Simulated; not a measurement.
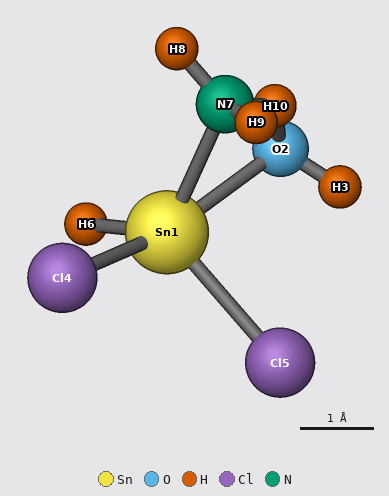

Fig. 1: The structure as given in the input (ball-and-stick view, seen at a tilt; atoms are numbered from 1 in the order of the input). Sticks mark near contacts.

# Molecular dynamics, with input and output: SnNH$_{5}$Cl$_{2}$O (part 1 of 3)

System: SnNH$_{5}$Cl$_{2}$O.
Method: RKS revPBE-D4/def2-SVP.

It belongs to a series of runs on one base structure; here: dynamics from the highest image of the converged band. Figures and captions count atoms from 1; the log counts them from 0 in places.

## The input
```yaml
crystal:
  periodic: [false, false, false]
  atoms:
    - { symbol: Sn, position_ang: [0.284226, 0.14381, -0.009068] }
    - { symbol: O, position_ang: [-0.484799, 0.338831, 2.101661] }
    - { symbol: H, position_ang: [-1.351448, 0.791815, 2.103808] }
    - { symbol: Cl, position_ang: [1.645864, 0.58391, -1.959923] }
    - { symbol: Cl, position_ang: [-1.727081, 1.197724, -0.745201] }
    - { symbol: H, position_ang: [0.407433, -1.56505, 0.127111] }
    - { symbol: "N", position_ang: [1.421654, 1.533393, 1.272348] }
    - { symbol: H, position_ang: [2.393407, 1.266559, 1.481757] }
    - { symbol: H, position_ang: [1.433896, 2.486782, 0.884968] }
    - { symbol: H, position_ang: [0.476144, 1.165024, 2.037837] }
basis:
  gaussian: { orbitals: def2-SVP }
hamiltonian:
  xc: revpbe
  dispersion: d4
md:
  timestep: 0.5
  n_steps: 200
  ensemble: nve
  temperature: 300.0
  initial_velocities: maxwell_boltzmann
  seed: 7421
```

Machine: 4 threads of Intel Xeon @ 2.50GHz (Skylake/Cascade Lake), 12 GiB of memory available, shared host.

Launch command:
```bash
dft run input.yaml --threads 4 --pin off --max-ram 5120MiB --backend cpu --events-out ev --progress --plain --runs-dir out
```

## The program's output
```
Engine: dft, x86_64-unknown-linux-gnu
Functional definition: revPBE
  parameter kappa = 1.245
  parameter beta = 0.06672455060314922
  exchange = pbe_x(kappa = kappa, mu = beta*pi^2/3)
  correlation = pbe_c(beta = beta)
1286 factors; their error is unknown
mean field evaluation 1: about -34471.7874 eV, gradient 7.4e1 eV
mean field evaluation 2: about -34362.8214 eV, gradient 2.0e2 eV
mean field evaluation 4: about -34481.5270 eV, gradient 2.0e1 eV
mean field evaluation 8: about -34482.3891 eV, gradient 1.2e-1 eV
mean field evaluation 16: about -34482.3416 eV, gradient 2.1e-3 eV
mean field -34482.34163817 eV, -1267.2026822321 hartree, gradient 1.2e-5 eV, S^2 0.000000; 0 other end points of the search recorded, 0 dependent functions left out
the calculation of the forces begins
reference -34482.34168699 eV, -1267.2026840263 hartree; 38, 38 occupied and 77, 77 virtual orbitals, 1286 factors
md step     0: t =     0.00 fs  T =   300.0 K  F+E_penalty+E_count = -34483.03593526 eV  E_kin = 0.310224 eV  conserved = -34482.72571126 eV  (30 SCF iters)
these checks for a lower state are left out or cut short: starts, cluster_reference, orbital_swaps, neighbouring_geometries, increment
1286 factors; their error is unknown
mean field -34482.33113927 eV, -1267.2022964045 hartree, gradient 1.2e-5 eV, S^2 0.000000; 0 other end points of the search recorded, 0 dependent functions left out
the calculation of the forces begins
reference -34482.33118801 eV, -1267.2022981957 hartree; 38, 38 occupied and 77, 77 virtual orbitals, 1286 factors
md step     1: t =     0.50 fs  T =   290.7 K  F+E_penalty+E_count = -34483.02616093 eV  E_kin = 0.300590 eV  conserved = -34482.72557102 eV  (31 SCF iters, 3 dispersion substeps)
[... from here on the SCF iterations and repeated set-up lines of each step are left out, up to the last step ...]
md step     2: t =     1.00 fs  T =   265.9 K  F+E_penalty+E_count = -34482.99991351 eV  E_kin = 0.274927 eV  conserved = -34482.72498679 eV  (31 SCF iters, 3 dispersion substeps)
md step     3: t =     1.50 fs  T =   234.4 K  F+E_penalty+E_count = -34482.96652636 eV  E_kin = 0.242347 eV  conserved = -34482.72417922 eV  (31 SCF iters, 3 dispersion substeps)
md step     4: t =     2.00 fs  T =   207.9 K  F+E_penalty+E_count = -34482.93852724 eV  E_kin = 0.214966 eV  conserved = -34482.72356097 eV  (31 SCF iters, 3 dispersion substeps)
md step     5: t =     2.50 fs  T =   195.3 K  F+E_penalty+E_count = -34482.92540534 eV  E_kin = 0.201931 eV  conserved = -34482.72347431 eV  (30 SCF iters, 3 dispersion substeps)
md step     6: t =     3.00 fs  T =   197.9 K  F+E_penalty+E_count = -34482.92853834 eV  E_kin = 0.204613 eV  conserved = -34482.72392484 eV  (31 SCF iters, 3 dispersion substeps)
md step     7: t =     3.50 fs  T =   209.4 K  F+E_penalty+E_count = -34482.94109242 eV  E_kin = 0.216507 eV  conserved = -34482.72458591 eV  (31 SCF iters, 3 dispersion substeps)
md step     8: t =     4.00 fs  T =   220.3 K  F+E_penalty+E_count = -34482.95282907 eV  E_kin = 0.227760 eV  conserved = -34482.72506879 eV  (31 SCF iters, 3 dispersion substeps)
md step     9: t =     4.50 fs  T =   223.2 K  F+E_penalty+E_count = -34482.95598069 eV  E_kin = 0.230807 eV  conserved = -34482.72517367 eV  (31 SCF iters, 3 dispersion substeps)
md step    10: t =     5.00 fs  T =   216.2 K  F+E_penalty+E_count = -34482.94847737 eV  E_kin = 0.223543 eV  conserved = -34482.72493418 eV  (30 SCF iters, 3 dispersion substeps)
md step    11: t =     5.50 fs  T =   202.3 K  F+E_penalty+E_count = -34482.93366749 eV  E_kin = 0.209153 eV  conserved = -34482.72451407 eV  (31 SCF iters, 3 dispersion substeps)
md step    12: t =     6.00 fs  T =   187.4 K  F+E_penalty+E_count = -34482.91792130 eV  E_kin = 0.193829 eV  conserved = -34482.72409203 eV  (31 SCF iters, 3 dispersion substeps)
md step    13: t =     6.50 fs  T =   178.0 K  F+E_penalty+E_count = -34482.90785057 eV  E_kin = 0.184051 eV  conserved = -34482.72379933 eV  (30 SCF iters, 3 dispersion substeps)
md step    14: t =     7.00 fs  T =   178.4 K  F+E_penalty+E_count = -34482.90816428 eV  E_kin = 0.184456 eV  conserved = -34482.72370801 eV  (31 SCF iters, 3 dispersion substeps)
md step    15: t =     7.50 fs  T =   190.1 K  F+E_penalty+E_count = -34482.92043652 eV  E_kin = 0.196597 eV  conserved = -34482.72383964 eV  (31 SCF iters, 3 dispersion substeps)
md step    16: t =     8.00 fs  T =   211.3 K  F+E_penalty+E_count = -34482.94270884 eV  E_kin = 0.218534 eV  conserved = -34482.72417488 eV  (31 SCF iters, 3 dispersion substeps)
md step    17: t =     8.50 fs  T =   237.1 K  F+E_penalty+E_count = -34482.96980984 eV  E_kin = 0.245158 eV  conserved = -34482.72465188 eV  (31 SCF iters, 3 dispersion substeps)
md step    18: t =     9.00 fs  T =   260.4 K  F+E_penalty+E_count = -34482.99439368 eV  E_kin = 0.269234 eV  conserved = -34482.72516016 eV  (32 SCF iters, 3 dispersion substeps)
md step    19: t =     9.50 fs  T =   273.9 K  F+E_penalty+E_count = -34483.00877023 eV  E_kin = 0.283232 eV  conserved = -34482.72553817 eV  (30 SCF iters, 3 dispersion substeps)
md step    20: t =    10.00 fs  T =   272.6 K  F+E_penalty+E_count = -34483.00748029 eV  E_kin = 0.281876 eV  conserved = -34482.72560423 eV  (31 SCF iters, 3 dispersion substeps)
md step    21: t =    10.50 fs  T =   256.1 K  F+E_penalty+E_count = -34482.99005725 eV  E_kin = 0.264815 eV  conserved = -34482.72524245 eV  (31 SCF iters, 3 dispersion substeps)
md step    22: t =    11.00 fs  T =   230.2 K  F+E_penalty+E_count = -34482.96260952 eV  E_kin = 0.238081 eV  conserved = -34482.72452897 eV  (31 SCF iters, 3 dispersion substeps)
md step    23: t =    11.50 fs  T =   205.6 K  F+E_penalty+E_count = -34482.93641438 eV  E_kin = 0.212625 eV  conserved = -34482.72378893 eV  (32 SCF iters, 3 dispersion substeps)
md step    24: t =    12.00 fs  T =   192.9 K  F+E_penalty+E_count = -34482.92288018 eV  E_kin = 0.199433 eV  conserved = -34482.72344740 eV  (31 SCF iters, 3 dispersion substeps)
md step    25: t =    12.50 fs  T =   196.8 K  F+E_penalty+E_count = -34482.92721769 eV  E_kin = 0.203502 eV  conserved = -34482.72371534 eV  (32 SCF iters, 3 dispersion substeps)
md step    26: t =    13.00 fs  T =   213.7 K  F+E_penalty+E_count = -34482.94536051 eV  E_kin = 0.220958 eV  conserved = -34482.72440235 eV  (31 SCF iters, 3 dispersion substeps)
md step    27: t =    13.50 fs  T =   233.7 K  F+E_penalty+E_count = -34482.96675384 eV  E_kin = 0.241678 eV  conserved = -34482.72507563 eV  (32 SCF iters, 3 dispersion substeps)
md step    28: t =    14.00 fs  T =   247.0 K  F+E_penalty+E_count = -34482.98078012 eV  E_kin = 0.255391 eV  conserved = -34482.72538899 eV  (31 SCF iters, 3 dispersion substeps)
md step    29: t =    14.50 fs  T =   248.4 K  F+E_penalty+E_count = -34482.98209569 eV  E_kin = 0.256834 eV  conserved = -34482.72526189 eV  (32 SCF iters, 3 dispersion substeps)
md step    30: t =    15.00 fs  T =   239.1 K  F+E_penalty+E_count = -34482.97211250 eV  E_kin = 0.247284 eV  conserved = -34482.72482872 eV  (32 SCF iters, 3 dispersion substeps)
md step    31: t =    15.50 fs  T =   225.2 K  F+E_penalty+E_count = -34482.95715699 eV  E_kin = 0.232860 eV  conserved = -34482.72429717 eV  (31 SCF iters, 3 dispersion substeps)
md step    32: t =    16.00 fs  T =   214.2 K  F+E_penalty+E_count = -34482.94532886 eV  E_kin = 0.221484 eV  conserved = -34482.72384498 eV  (32 SCF iters, 3 dispersion substeps)
md step    33: t =    16.50 fs  T =   212.8 K  F+E_penalty+E_count = -34482.94367313 eV  E_kin = 0.220090 eV  conserved = -34482.72358327 eV  (32 SCF iters, 3 dispersion substeps)
md step    34: t =    17.00 fs  T =   225.1 K  F+E_penalty+E_count = -34482.95632274 eV  E_kin = 0.232761 eV  conserved = -34482.72356206 eV  (32 SCF iters, 3 dispersion substeps)
md step    35: t =    17.50 fs  T =   251.3 K  F+E_penalty+E_count = -34482.98362305 eV  E_kin = 0.259839 eV  conserved = -34482.72378388 eV  (31 SCF iters, 3 dispersion substeps)
md step    36: t =    18.00 fs  T =   288.0 K  F+E_penalty+E_count = -34483.02206295 eV  E_kin = 0.297852 eV  conserved = -34482.72421122 eV  (32 SCF iters, 3 dispersion substeps)
md step    37: t =    18.50 fs  T =   328.9 K  F+E_penalty+E_count = -34483.06490912 eV  E_kin = 0.340147 eV  conserved = -34482.72476198 eV  (31 SCF iters, 3 dispersion substeps)
md step    38: t =    19.00 fs  T =   365.8 K  F+E_penalty+E_count = -34483.10358926 eV  E_kin = 0.378289 eV  conserved = -34482.72530054 eV  (31 SCF iters, 3 dispersion substeps)
md step    39: t =    19.50 fs  T =   390.9 K  F+E_penalty+E_count = -34483.12990565 eV  E_kin = 0.404262 eV  conserved = -34482.72564399 eV  (30 SCF iters, 3 dispersion substeps)
md step    40: t =    20.00 fs  T =   399.7 K  F+E_penalty+E_count = -34483.13889435 eV  E_kin = 0.413280 eV  conserved = -34482.72561433 eV  (31 SCF iters, 3 dispersion substeps)
md step    41: t =    20.50 fs  T =   392.9 K  F+E_penalty+E_count = -34483.13145464 eV  E_kin = 0.406305 eV  conserved = -34482.72514996 eV  (30 SCF iters, 3 dispersion substeps)
md step    42: t =    21.00 fs  T =   377.8 K  F+E_penalty+E_count = -34483.11506611 eV  E_kin = 0.390645 eV  conserved = -34482.72442097 eV  (30 SCF iters, 3 dispersion substeps)
md step    43: t =    21.50 fs  T =   364.8 K  F+E_penalty+E_count = -34483.10101477 eV  E_kin = 0.377203 eV  conserved = -34482.72381182 eV  (30 SCF iters, 3 dispersion substeps)
md step    44: t =    22.00 fs  T =   362.6 K  F+E_penalty+E_count = -34483.09859457 eV  E_kin = 0.374910 eV  conserved = -34482.72368423 eV  (31 SCF iters, 3 dispersion substeps)
md step    45: t =    22.50 fs  T =   373.0 K  F+E_penalty+E_count = -34483.10977968 eV  E_kin = 0.385686 eV  conserved = -34482.72409338 eV  (30 SCF iters, 3 dispersion substeps)
md step    46: t =    23.00 fs  T =   390.4 K  F+E_penalty+E_count = -34483.12841207 eV  E_kin = 0.403664 eV  conserved = -34482.72474807 eV  (30 SCF iters, 3 dispersion substeps)
md step    47: t =    23.50 fs  T =   405.4 K  F+E_penalty+E_count = -34483.14444875 eV  E_kin = 0.419187 eV  conserved = -34482.72526205 eV  (31 SCF iters, 3 dispersion substeps)
md step    48: t =    24.00 fs  T =   410.3 K  F+E_penalty+E_count = -34483.14974839 eV  E_kin = 0.424333 eV  conserved = -34482.72541496 eV  (30 SCF iters, 3 dispersion substeps)
md step    49: t =    24.50 fs  T =   402.6 K  F+E_penalty+E_count = -34483.14155705 eV  E_kin = 0.416341 eV  conserved = -34482.72521648 eV  (31 SCF iters, 3 dispersion substeps)
md step    50: t =    25.00 fs  T =   384.7 K  F+E_penalty+E_count = -34483.12258233 eV  E_kin = 0.397771 eV  conserved = -34482.72481103 eV  (31 SCF iters, 3 dispersion substeps)
md step    51: t =    25.50 fs  T =   362.2 K  F+E_penalty+E_count = -34483.09891047 eV  E_kin = 0.374547 eV  conserved = -34482.72436377 eV  (31 SCF iters, 3 dispersion substeps)
md step    52: t =    26.00 fs  T =   341.8 K  F+E_penalty+E_count = -34483.07745470 eV  E_kin = 0.353455 eV  conserved = -34482.72399990 eV  (32 SCF iters, 3 dispersion substeps)
md step    53: t =    26.50 fs  T =   328.9 K  F+E_penalty+E_count = -34483.06392407 eV  E_kin = 0.340130 eV  conserved = -34482.72379393 eV  (32 SCF iters, 3 dispersion substeps)
md step    54: t =    27.00 fs  T =   326.7 K  F+E_penalty+E_count = -34483.06156402 eV  E_kin = 0.337784 eV  conserved = -34482.72377990 eV  (31 SCF iters, 3 dispersion substeps)
md step    55: t =    27.50 fs  T =   335.2 K  F+E_penalty+E_count = -34483.07057211 eV  E_kin = 0.346612 eV  conserved = -34482.72396002 eV  (32 SCF iters, 3 dispersion substeps)
md step    56: t =    28.00 fs  T =   351.8 K  F+E_penalty+E_count = -34483.08807662 eV  E_kin = 0.363774 eV  conserved = -34482.72430254 eV  (32 SCF iters, 3 dispersion substeps)
md step    57: t =    28.50 fs  T =   371.3 K  F+E_penalty+E_count = -34483.10870379 eV  E_kin = 0.383973 eV  conserved = -34482.72473042 eV  (31 SCF iters, 3 dispersion substeps)
md step    58: t =    29.00 fs  T =   387.6 K  F+E_penalty+E_count = -34483.12588125 eV  E_kin = 0.400768 eV  conserved = -34482.72511311 eV  (32 SCF iters, 3 dispersion substeps)
md step    59: t =    29.50 fs  T =   395.2 K  F+E_penalty+E_count = -34483.13394376 eV  E_kin = 0.408658 eV  conserved = -34482.72528565 eV  (30 SCF iters, 3 dispersion substeps)
md step    60: t =    30.00 fs  T =   392.2 K  F+E_penalty+E_count = -34483.13064743 eV  E_kin = 0.405522 eV  conserved = -34482.72512588 eV  (32 SCF iters, 3 dispersion substeps)
md step    61: t =    30.50 fs  T =   381.2 K  F+E_penalty+E_count = -34483.11888529 eV  E_kin = 0.394216 eV  conserved = -34482.72466941 eV  (32 SCF iters, 3 dispersion substeps)
md step    62: t =    31.00 fs  T =   369.2 K  F+E_penalty+E_count = -34483.10593487 eV  E_kin = 0.381768 eV  conserved = -34482.72416692 eV  (30 SCF iters, 3 dispersion substeps)
md step    63: t =    31.50 fs  T =   363.3 K  F+E_penalty+E_count = -34483.09958426 eV  E_kin = 0.375632 eV  conserved = -34482.72395263 eV  (30 SCF iters, 3 dispersion substeps)
md step    64: t =    32.00 fs  T =   366.5 K  F+E_penalty+E_count = -34483.10317781 eV  E_kin = 0.379003 eV  conserved = -34482.72417437 eV  (31 SCF iters, 3 dispersion substeps)
md step    65: t =    32.50 fs  T =   376.0 K  F+E_penalty+E_count = -34483.11346488 eV  E_kin = 0.388812 eV  conserved = -34482.72465265 eV  (29 SCF iters, 3 dispersion substeps)
md step    66: t =    33.00 fs  T =   385.0 K  F+E_penalty+E_count = -34483.12318852 eV  E_kin = 0.398137 eV  conserved = -34482.72505153 eV  (30 SCF iters, 3 dispersion substeps)
md step    67: t =    33.50 fs  T =   387.6 K  F+E_penalty+E_count = -34483.12601974 eV  E_kin = 0.400854 eV  conserved = -34482.72516616 eV  (31 SCF iters, 3 dispersion substeps)
md step    68: t =    34.00 fs  T =   381.7 K  F+E_penalty+E_count = -34483.11974057 eV  E_kin = 0.394714 eV  conserved = -34482.72502640 eV  (31 SCF iters, 3 dispersion substeps)
md step    69: t =    34.50 fs  T =   368.7 K  F+E_penalty+E_count = -34483.10604924 eV  E_kin = 0.381269 eV  conserved = -34482.72478045 eV  (30 SCF iters, 3 dispersion substeps)
md step    70: t =    35.00 fs  T =   352.0 K  F+E_penalty+E_count = -34483.08849967 eV  E_kin = 0.363956 eV  conserved = -34482.72454362 eV  (30 SCF iters, 3 dispersion substeps)
md step    71: t =    35.50 fs  T =   335.0 K  F+E_penalty+E_count = -34483.07074061 eV  E_kin = 0.346390 eV  conserved = -34482.72435062 eV  (31 SCF iters, 3 dispersion substeps)
md step    72: t =    36.00 fs  T =   320.7 K  F+E_penalty+E_count = -34483.05584519 eV  E_kin = 0.331645 eV  conserved = -34482.72420007 eV  (30 SCF iters, 3 dispersion substeps)
md step    73: t =    36.50 fs  T =   311.5 K  F+E_penalty+E_count = -34483.04620913 eV  E_kin = 0.322106 eV  conserved = -34482.72410325 eV  (30 SCF iters, 3 dispersion substeps)
md step    74: t =    37.00 fs  T =   308.7 K  F+E_penalty+E_count = -34483.04332650 eV  E_kin = 0.319232 eV  conserved = -34482.72409456 eV  (30 SCF iters, 3 dispersion substeps)
md step    75: t =    37.50 fs  T =   312.4 K  F+E_penalty+E_count = -34483.04728273 eV  E_kin = 0.323077 eV  conserved = -34482.72420579 eV  (30 SCF iters, 3 dispersion substeps)
md step    76: t =    38.00 fs  T =   321.0 K  F+E_penalty+E_count = -34483.05632738 eV  E_kin = 0.331897 eV  conserved = -34482.72443041 eV  (30 SCF iters, 3 dispersion substeps)
md step    77: t =    38.50 fs  T =   331.1 K  F+E_penalty+E_count = -34483.06705412 eV  E_kin = 0.342356 eV  conserved = -34482.72469850 eV  (30 SCF iters, 3 dispersion substeps)
md step    78: t =    39.00 fs  T =   339.1 K  F+E_penalty+E_count = -34483.07553280 eV  E_kin = 0.350649 eV  conserved = -34482.72488421 eV  (30 SCF iters, 3 dispersion substeps)
md step    79: t =    39.50 fs  T =   342.7 K  F+E_penalty+E_count = -34483.07922548 eV  E_kin = 0.354361 eV  conserved = -34482.72486425 eV  (29 SCF iters, 3 dispersion substeps)
md step    80: t =    40.00 fs  T =   342.5 K  F+E_penalty+E_count = -34483.07876073 eV  E_kin = 0.354143 eV  conserved = -34482.72461789 eV  (30 SCF iters, 3 dispersion substeps)
md step    81: t =    40.50 fs  T =   342.1 K  F+E_penalty+E_count = -34483.07809440 eV  E_kin = 0.353796 eV  conserved = -34482.72429797 eV  (31 SCF iters, 3 dispersion substeps)
md step    82: t =    41.00 fs  T =   346.2 K  F+E_penalty+E_count = -34483.08213405 eV  E_kin = 0.357972 eV  conserved = -34482.72416202 eV  (31 SCF iters, 3 dispersion substeps)
md step    83: t =    41.50 fs  T =   356.4 K  F+E_penalty+E_count = -34483.09294885 eV  E_kin = 0.368587 eV  conserved = -34482.72436194 eV  (31 SCF iters, 3 dispersion substeps)
md step    84: t =    42.00 fs  T =   370.2 K  F+E_penalty+E_count = -34483.10761843 eV  E_kin = 0.382837 eV  conserved = -34482.72478110 eV  (29 SCF iters, 3 dispersion substeps)
md step    85: t =    42.50 fs  T =   381.8 K  F+E_penalty+E_count = -34483.11994472 eV  E_kin = 0.394817 eV  conserved = -34482.72512764 eV  (29 SCF iters, 3 dispersion substeps)
md step    86: t =    43.00 fs  T =   386.3 K  F+E_penalty+E_count = -34483.12467446 eV  E_kin = 0.399475 eV  conserved = -34482.72519972 eV  (30 SCF iters, 3 dispersion substeps)
```

Run time: the revPBE-D4/def2-SVP dynamics run behind this (10 atoms in its input) took 6.4 min of wall time on 4 threads of Intel Xeon Platinum 8259CL (Skylake/Cascade Lake). The machine was shared with other jobs. The program was a development build.
